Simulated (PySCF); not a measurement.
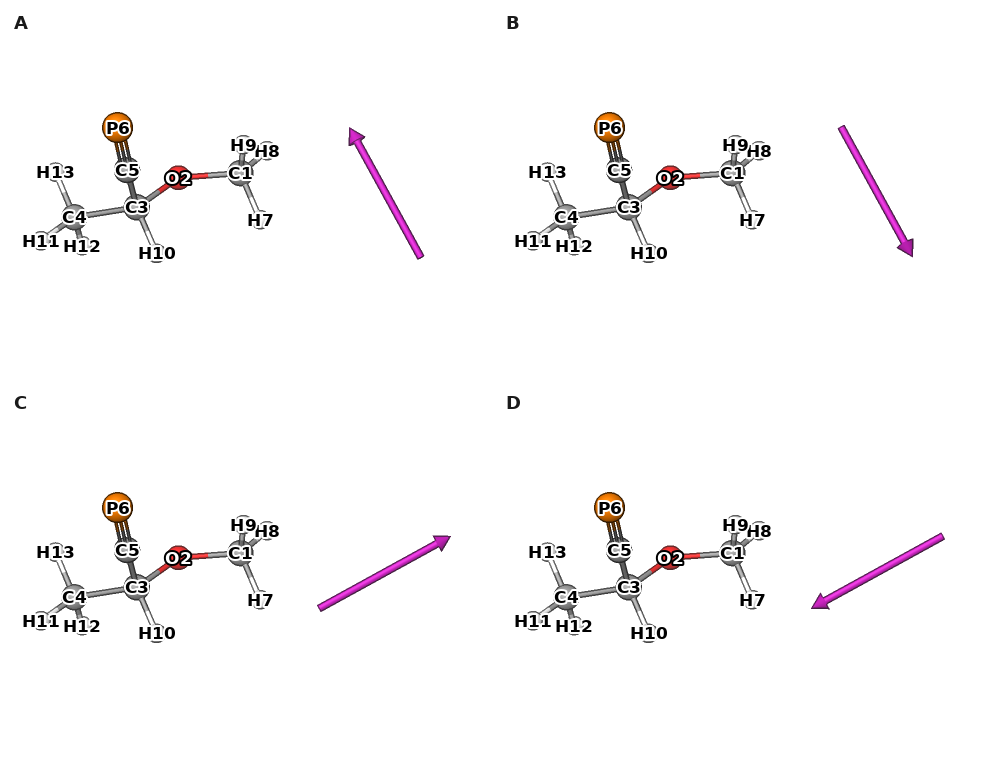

The same molecule four times, each with an arrow. The computed structure is the end point of a GFN2-xTB optimisation. No frequency run is at hand to confirm it as a minimum. Method: B3LYP/pcJ-1, gas phase (PySCF 2.14.0).

Which arrow points along the dipole moment, from the negative to the positive end?

Answer. B. The dipole moment is 1.05 D; it points from the side of H13 to the side of H7 (the outermost atoms at the two ends).

The geometry is semi-empirical. Around P such bond lengths and angles can be off by a tenth of an ångström or more and by several degrees, and values that hang on the shape move with them.

The B3LYP/pcJ-1 indirect spin-spin coupling run behind this (13 atoms in its input) took 33 s of wall time on one thread of Arm Neoverse V2, with a peak memory of 0.94 GiB. The host was shared with other jobs, which can slow a run.
